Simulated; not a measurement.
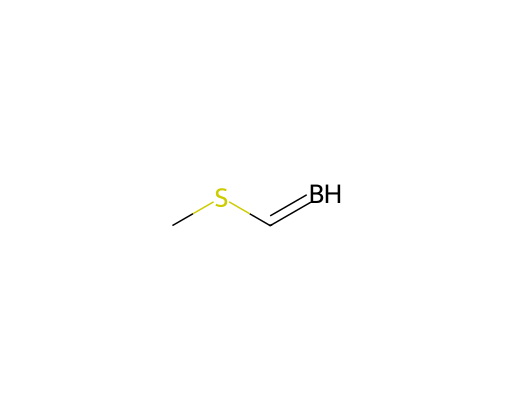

Simulated data, not a measurement (program: the program).

A structural formula.

Write the SMILES.

B=CSC

What is the molecular formula?

C2H5BS.

An optimisation with PBE0-D4/def2-TZVP gave a structure of which point group?

Cs. Other conformers may differ.

The PBE0-D4/def2-TZVP relaxation behind this (9 atoms in its input) took 35 s on 2 threads of Arm Neoverse V2. The host was shared, and the program was a development build.
